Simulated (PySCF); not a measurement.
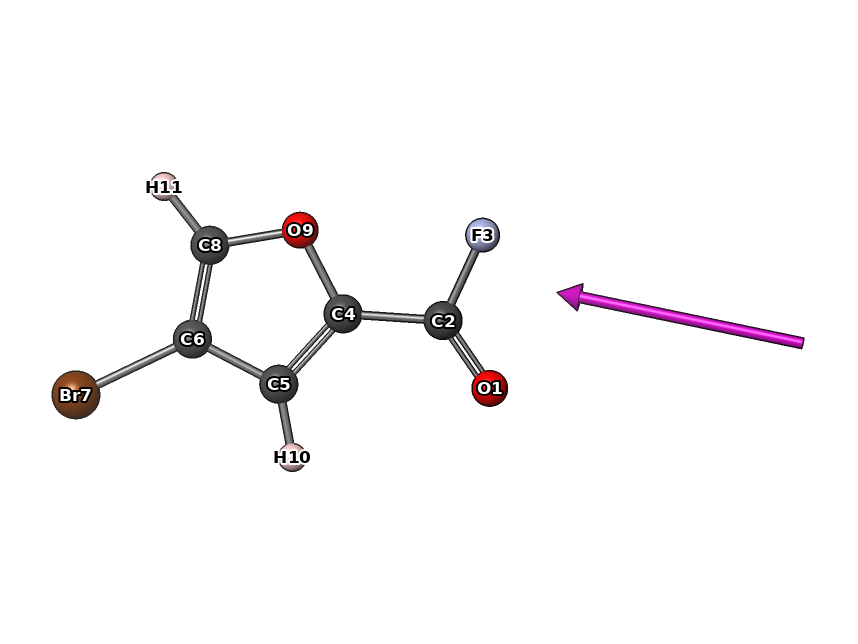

The arrow beside the molecule shows the direction of the dipole moment, from the negative to the positive end (its length means nothing). Computed geometry: GFN2-xTB optimisation. No frequency run is at hand to confirm it as a minimum. Level of theory: ωB97X-D/def2-SVPD, gas phase (PySCF 2.14.0).

How large is the dipole moment?

Answer. 3.23 D; it points from the side of O1 to the side of Br7 (the outermost atoms at the two ends).

The geometry is semi-empirical. Around Br such bond lengths and angles can be off by a tenth of an ångström or more and by several degrees, and values that hang on the shape move with them.

Run time: the TDDFT wB97X-D/def2-SVPD run behind this (11 atoms in its input) took 53 s on one thread of Arm Neoverse V2, with a peak memory of 0.96 GiB. The host was shared with other jobs.
